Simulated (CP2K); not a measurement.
# Core excitations of dimethyl sulfoxide at the C K edge

Dimethyl sulfoxide (C₂H₆OS) as a free molecule: its C 1s excitations, computed by linear-response time-dependent DFT in CP2K (PBE with 45 % exact exchange, aug-cc-pVDZ basis) at a relaxed geometry; the core level is corrected by the GW2X method. Each line is drawn as a Gaussian of 0.5 eV full width. The dashed line marks the ionisation threshold.

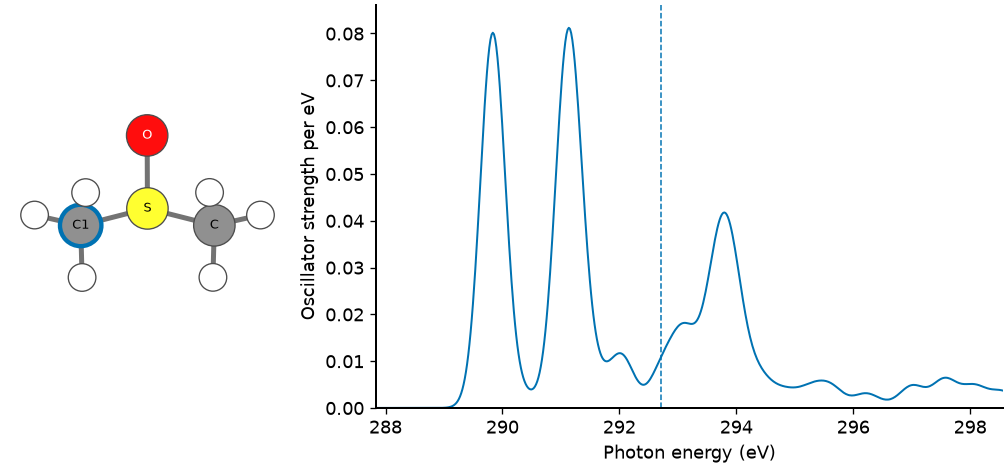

The first maximum lies at 289.8 eV, 2.9 eV below the threshold at 292.7 eV. C1 stands for two atoms with the same bonds; the curves are for one atom. Against measured spectra such C 1s lines come out up to 2.5 eV too high, by how much varies from molecule to molecule. Vibrations aren't included. Above the threshold the continuum is cut into single lines by the finite basis, so their positions mean little.

Cost of the run (CP2K, core-level spectrum, PBEh(45%), all-electron, C2H6OS, 10 atoms, basis aug-cc-pVDZ): 14 s of wall time on 4 threads of Arm Neoverse V1, shared host.
